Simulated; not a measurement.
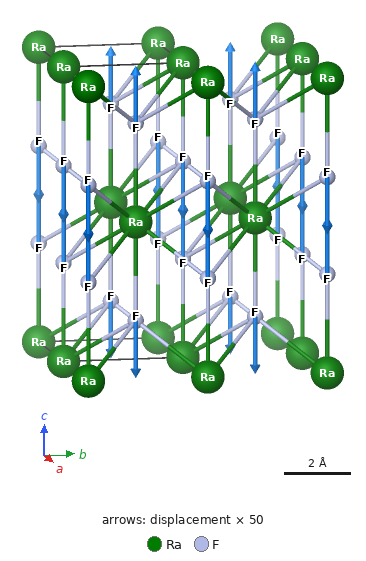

This is a relaxation of a crystal of RaF2 (built on the MoSi2 type) (coarse preliminary run). The starting structure is drawn; blue arrows show the displacements (the part carried along by the change of the cell is left out), 50 times their true length.

The picture is a ball-and-stick view of the conventional cell (2 times the calculation's cell), repeated 2 × 2 × 1 with one cell outlined, seen slightly off an axis. Lengths and directions refer to the drawn axes.

These are results of DFT PBEsol, scalar-relativistic, plane waves, PAW, not measurements. Set-up: plane-wave cutoff 600 eV; k-point mesh 8 × 8 × 8; occupations gaussian; smearing width 0.05 eV; no spin polarisation; cell relaxed at fixed volume; force threshold 0.04 eV/Å; at most 40 steps.

### Which element moves most?

Fluorine: up to 0.036 Å, against 0.000 Å for radium.

### What happened in the run?

Over 3 accepted moves (4 points after the start) the energy falls by 139 meV per atom. The largest force component goes from 1 to 0.023 eV/Å. Pressure: −8.84 GPa at the start and −7.26 GPa at the end. At 1 point the geometry stayed and the basis and grid were re-selected for the new cell (energy shift of 0.1 meV per atom at most each time). The largest moves relative to the cell, 0.036 Å, are those of F atoms. Ra stays in place. The drawn cell changes at constant volume: a = b 3.749 → 3.994 Å (+6.5 %), c 9.176 → 8.082 Å (−11.9 %). Near-neighbour distances that change, for instance: F–Ra 3.077 → 2.746 Å, F–Ra 3.051 → 3.107 Å. Bond angles that change, for instance: Ra–F–Ra 120.6° → 130.7°, Ra–F–Ra 119.7° → 114.6°, Ra–F–Ra 75.8° → 80.0°. The space group stays I4/mmm (No. 139). The run took roughly 100 core-seconds on a shared host.
